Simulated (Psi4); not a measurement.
# Si2H5Cl (SMILES [SiH3][SiH2]Cl): MP2/cc-pVDZ

What is the vertical singlet–triplet gap of Si2H5Cl at MP2/cc-pVDZ? Input form: a Python script.

The results are computed with Psi4 1.11.

### Step 1. The structure to begin with

The species is Si2H5Cl (8 atoms), meant as a singlet with charge 0. As SMILES, `[SiH3][SiH2]Cl`. Geometry: relaxed at PBE0-D4/def2-TZVP.

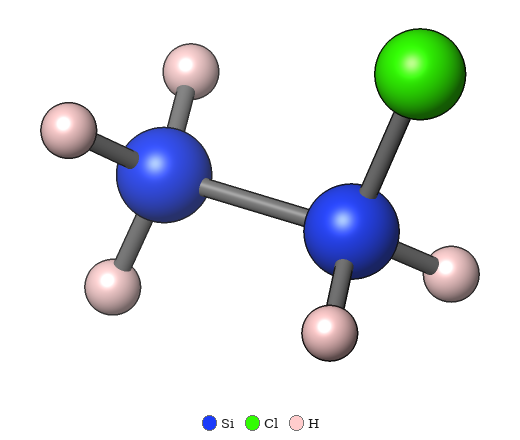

Viewed from a chosen angle; silicon blue, chlorine green, hydrogen pink.

### Step 2. The energy at MP2/cc-pVDZ

clh5si2.xyz reads:

```xyz
8
ClH5Si2
Si    -0.706500     0.881800    -0.390300
Si     0.573400    -0.938800     0.325900
Cl     2.431600    -0.252900     0.908000
H     -2.053000     0.410100    -0.813000
H     -0.034300     1.540700    -1.540000
H     -0.854500     1.855700     0.722100
H     -0.041800    -1.622800     1.491400
H      0.777200    -1.930900    -0.759900
```

run.py reads:

```python
import psi4

psi4.set_memory(2200000000)
psi4.set_num_threads(1)
psi4.set_output_file('run.log', False)

with open('clh5si2.xyz') as f:
    atoms = ''.join(f.readlines()[2:])
geom = psi4.geometry('0 1\n' + atoms + 'symmetry c1')

psi4.set_options({
    'puream': True,
    'e_convergence': 1e-09,
    'd_convergence': 1e-08,
    'scf_type': 'pk',
    'num_frozen_docc': 15,
    'mp2_type': 'conv',
})

energy_value, wavefunction = psi4.energy("mp2/cc-pVDZ", return_wfn=True)
print(f'total energy {energy_value:.8f} hartree = {energy_value * 27.211386:.5f} eV')
```

The run is started by

```sh
$ python run.py
```

run.log:

```text
[...]
  Running in c1 symmetry.
[...]
  Nuclear repulsion =  191.508261788930213
[...]
  Multiplicity = 1
[...]
  Nalpha       = 25
  Nbeta        = 25
[...]
    Number of basis functions: 79
[...]
   @RHF iter   1: -1040.27656808820666   -5.10498e-01   2.19398e-03 DIIS/ADIIS
[...]
   @RHF iter  10: -1040.31676903309381   -1.18234e-11   8.47796e-09 DIIS
[...]
    Orbital Energies [Eh]
    ---------------------
    Doubly Occupied:
       1A   -104.821955     2A    -68.824977     3A    -68.787656
       4A    -10.550971     5A     -8.018031     6A     -8.015463
       7A     -8.015461     8A     -6.172479     9A     -6.139376
      10A     -4.279232    11A     -4.277585    12A     -4.277452
      13A     -4.245118    14A     -4.245074    15A     -4.245067
      16A     -1.096800    17A     -0.764321    18A     -0.685805
      19A     -0.532221    20A     -0.530562    21A     -0.494931
      22A     -0.490245    23A     -0.486452    24A     -0.447446
      25A     -0.402600
[...]
  @RHF Final Energy: -1040.31676903309381
   => Energetics <=
    Nuclear Repulsion Energy =            191.5082617889302128
    One-Electron Energy =               -1821.9555023130192239
    Two-Electron Energy =                 590.1304714909952054
    Total Energy =                      -1040.3167690330938058
[...]
 Multipole Moments:
 ------------------------------------------------------------------------------------
     Multipole            Electronic (a.u.)      Nuclear  (a.u.)        Total (a.u.)
 ------------------------------------------------------------------------------------
 L = 1.  Multiply by 2.5417464519 to convert [e a0] to [Debye]
 Dipole X            :          6.8096595           -7.4416977           -0.6320382
 Dipole Y            :         -0.9959054            0.8721677           -0.1237377
 Dipole Z            :          2.6180656           -2.8305720           -0.2125064
 Magnitude           :                                                    0.6781905
[...]
	SCS-MP2 Total Energy (a.u.)        : -1040.66340836917448
	SOS-MP2 Total Energy (a.u.)        : -1040.64084719326297
	SCSN-MP2 Total Energy (a.u.)       : -1040.43589204190721
[...]
	SOS-PI-MP2 Total Energy (a.u.)     : -1040.69486021995795
[...]
	MP2 Total Energy (a.u.)            : -1040.65451769430319
[...]
```

The script printed:

```text
total energy -1040.65451769 hartree = -28317.65177 eV
```

Wall time 19 s (1 thread of AMD EPYC 7R43 (Zen 3), shared host); peak memory 0.41 GiB.

### Step 3. The triplet

clh5si2.xyz is that of step 2.

job.py reads:

```python
import psi4

psi4.set_memory('2200 MB')
psi4.set_num_threads(1)
psi4.set_output_file('run.log', False)

with open('clh5si2.xyz') as f:
    atoms = ''.join(f.readlines()[2:])
geom = psi4.geometry('0 3\n' + atoms + 'symmetry c1\nno_reorient\nno_com')

psi4.set_options({
    'basis': 'cc-pVDZ',
    'reference': 'uhf',
    'puream': True,
    'e_convergence': 1e-09,
    'd_convergence': 1e-08,
    'scf_type': 'pk',
    'num_frozen_docc': 15,
    'mp2_type': 'conv',
    'maxiter': 100,
})

E, wfn = psi4.energy('mp2', molecule=geom, return_wfn=True)
print('E =', round(E, 9))
```

The run is started by

```sh
$ python job.py
```

run.log:

```text
[...]
  Running in c1 symmetry.
[...]
  Nuclear repulsion =  191.508261788930213
[...]
  Multiplicity = 3
[...]
  Nalpha       = 26
  Nbeta        = 24
[...]
    Number of basis functions: 79
[...]
   @UHF iter   1: -1040.03126851265597   -2.65198e-01   2.18074e-03 ADIIS/DIIS
[...]
   @UHF iter  19: -1040.08721826446777   -4.54747e-12   8.61874e-09 DIIS
[...]
   @S^2 Observed:                2.010234515E+00
[...]
    Orbital Energies [Eh]
    ---------------------
    Alpha Occupied:
       1A   -104.812281     2A    -68.848277     3A    -68.847800
       4A    -10.542851     5A     -8.012215     6A     -8.007230
       7A     -8.005605     8A     -6.194005     9A     -6.193000
      10A     -4.306223    11A     -4.304030    12A     -4.299619
      13A     -4.298035    14A     -4.297446    15A     -4.296108
      16A     -1.103789    17A     -0.828872    18A     -0.707430
      19A     -0.556825    20A     -0.545999    21A     -0.528996
      22A     -0.517900    23A     -0.514887    24A     -0.449557
      25A     -0.445638    26A     -0.164847
    Alpha Virtual:
[...]
  @UHF Final Energy: -1040.08721826446777
   => Energetics <=
    Nuclear Repulsion Energy =            191.5082617889302128
    One-Electron Energy =               -1820.9892641952965278
    Two-Electron Energy =                 589.3937841418985499
    Total Energy =                      -1040.0872182644677650
  UHF NO Occupations:
  HONO-2 :   24  A 1.9977527
  HONO-1 :   25  A 1.0000000
[...]
 Multipole Moments:
 ------------------------------------------------------------------------------------
     Multipole            Electronic (a.u.)      Nuclear  (a.u.)        Total (a.u.)
 ------------------------------------------------------------------------------------
 L = 1.  Multiply by 2.5417464519 to convert [e a0] to [Debye]
 Dipole X            :        -71.2345450           70.4251794           -0.8093656
 Dipole Y            :          9.4416455           -9.1547782            0.2868672
 Dipole Z            :        -26.0997561           25.7664157           -0.3333404
 Magnitude           :                                                    0.9211304
[...]
	SCS-MP2 Total Energy (a.u.)        : -1040.42652711925120
	SOS-MP2 Total Energy (a.u.)        : -1040.40275086811766
	SCSN-MP2 Total Energy (a.u.)       : -1040.21275687045363
[...]
	SOS-PI-MP2 Total Energy (a.u.)     : -1040.45533963539265
[...]
	MP2 Total Energy (a.u.)            : -1040.42149085424376
[...]
```

Standard output:

```text
E = -1040.421490854
```

Wall time 19 s (1 thread of AMD EPYC 7R43 (Zen 3), shared host); peak memory 0.36 GiB.

### Step 4. What came out

At MP2/cc-pVDZ, 15 core orbitals frozen:

| quantity | value |
| --- | --- |
| singlet: total energy | -1040.65452 Eh |
| singlet: HOMO energy (Hartree–Fock orbitals) | -10.96 eV |
| singlet: LUMO energy (Hartree–Fock orbitals) | 3.02 eV |
| singlet: HOMO–LUMO gap (Hartree–Fock orbitals) | 13.98 eV |
| singlet: correlation energy (15 core orbitals frozen) | -337.7 mEh |
| triplet: total energy | -1040.42149 Eh |
| triplet: HOMO energy (Hartree–Fock orbitals) (highest over α and β) | -4.49 eV |
| triplet: LUMO energy (Hartree–Fock orbitals) (lowest over α and β) | -2.53 eV |
| triplet: correlation energy (15 core orbitals frozen) | -334.3 mEh |
| triplet: ⟨S²⟩ of the reference determinant | 2.010 |
| vertical energy of the triplet above the singlet | 6.341 eV |

What this shows: At this shape the triplet lies 6.34 eV (146 kcal/mol) above the singlet.
